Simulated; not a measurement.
# The band structure of PbO

A single layer of PbO with a hexagonal cell, 0.9 Å from its lowest to its highest nuclei; a = 3.617 Å in the plane. These bands were taken from a PBE calculation by the program (a plane-wave cutoff of 420 eV and 6 × 6 × 1 k-points). Dots are the computed points. Zero is the top of the valence band.

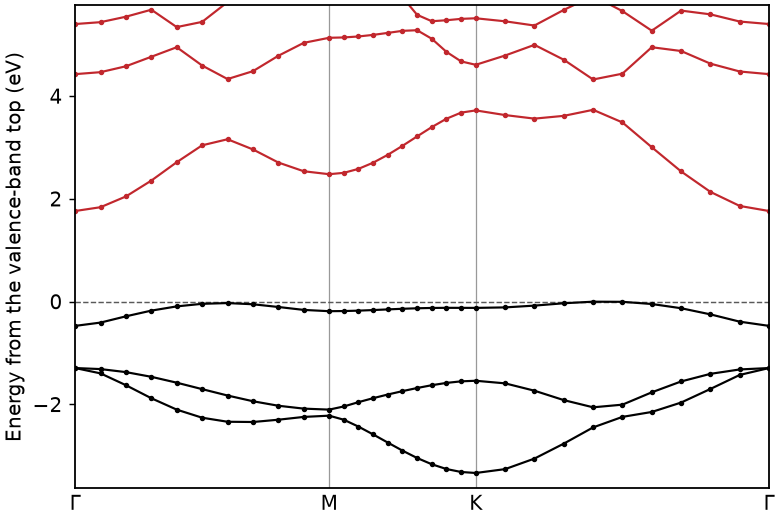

## Questions

1. Where on the path does the valence band peak?
2. Where is the bottom of the conduction band?
3. Is the gap on this path direct, and how large is it?

## Answers

1. Between K and Γ (about 40 % of the way from K).
2. At Γ.
3. Indirect, 1.76 eV; the smallest vertical gap is 2.23 eV.

PBE as a rule gives too small a gap, so the measured one is probably larger. Spin–orbit coupling is left out.

Measured cost: 2.6 s on 4 threads of Arm Neoverse V1, shared host (SCF and bands, PBE, PbO, 2 atoms, k-mesh 6×6×1, cutoff 420 eV).
